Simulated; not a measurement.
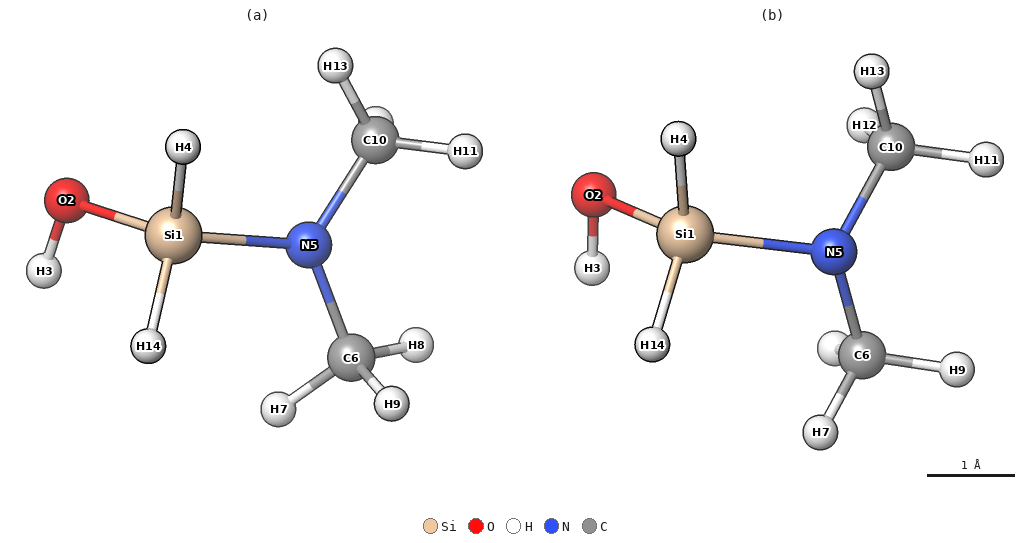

The structure of C2H9NOSi before (left) and after (right) a relaxation, at one scale.

Style: ball-and-stick. Shown at a tilt.

The run prepares the start of a later molecular dynamics calculation, from a guessed geometry.

Computed with RKS PBE-D4/STO-3G.

Input
```yaml
crystal:
  periodic: [false, false, false]
  atoms:
    - { symbol: Si, position_ang: [0.0, 0.0, 0.0] }
    - { symbol: O, position_ang: [0.0, 0.0, 1.68] }
    - { symbol: H, position_ang: [-0.9095, -0.2814, 2.0171] }
    - { symbol: H, position_ang: [1.3768, 0.0, -0.4862] }
    - { symbol: "N", position_ang: [-0.8572, 1.4851, -0.6061] }
    - { symbol: C, position_ang: [-2.2719, 1.4087, -0.9981] }
    - { symbol: H, position_ang: [-2.8245, 0.7784, -0.2704] }
    - { symbol: H, position_ang: [-2.7088, 2.429, -1.0098] }
    - { symbol: H, position_ang: [-2.3521, 0.9607, -2.0106] }
    - { symbol: C, position_ang: [-0.1354, 2.762, -0.7039] }
    - { symbol: H, position_ang: [-0.2436, 3.1711, -1.73] }
    - { symbol: H, position_ang: [-0.5567, 3.4827, 0.0276] }
    - { symbol: H, position_ang: [0.9399, 2.5975, -0.4831] }
    - { symbol: H, position_ang: [-0.6877, -1.1914, -0.4862] }
basis:
  gaussian: { orbitals: STO-3G }
hamiltonian:
  xc: pbe
  dispersion: d4
relax:
  f_tol: 0.02
  max_steps: 40
```

Command:
```bash
dft run input.yaml --threads 1 --pin off --max-ram 2048MiB --backend cpu --events-out ev --progress --plain --runs-dir out
```

> What changed between the two?

The energy falls by 0.443 eV in 13 accepted moves (14 points after the start). Largest force component: 2.3 eV/Å at the start, 0.018 eV/Å at the end. The line search rejected the trial step at point 8 of the run, counted from 0. The largest move after the best rigid fit is that of H8, 1.14 Å. By element the largest moves are H 1.14 Å, N 0.47 Å, O 0.31 Å, C 0.18 Å, Si 0.06 Å. Near-neighbour distances that change, for instance: Si1–O2 1.680 → 1.731 Å, Si1–N5 1.819 → 1.786 Å, N5–C10 1.470 → 1.501 Å, O2–H3 1.010 → 1.035 Å. Bond angles that change, for instance: C6–N5–C10 120.0° → 109.9°, O2–Si1–N5 109.5° → 116.6°, Si1–O2–H3 109.5° → 102.7°. The run took 45 s on 1 thread of Intel(R) Xeon(R) Platinum 8488C (Sapphire Rapids) (shared host), peak memory 0.16 GiB.

Limits of the set-up: STO-3G is a minimal basis, so the numbers are rough.
